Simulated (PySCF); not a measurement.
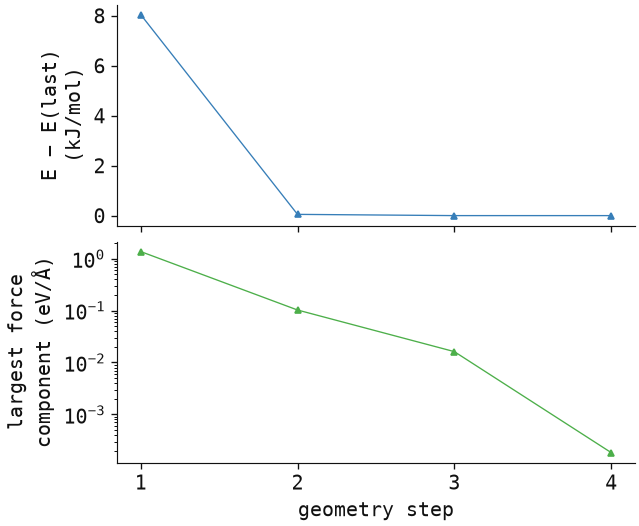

History of a geometry optimisation. The start has point group D∞h, which is kept. A held symmetry can leave a saddle point.

- system: AuS2- molecule (charge −1)
- method: PySCF 2.14.0, RKS-based PBE0, Au def2-SVPD with ECP60, S def2-SVPD; non-relativistic Hamiltonian with scalar-relativistic core potentials; density fitting

How did the optimisation end?

The optimisation met its thresholds at geometry 4, counting the start as the first. The energy fell by about 8 kJ/mol from the first step to the last. The largest force component goes from about 1.4 eV/Å at the start to 1.8 × 10⁻⁴ eV/Å at the end.

Run time: the PySCF run behind this (3 atoms in its input) took 4.3 s on 4 threads (processor not recorded).
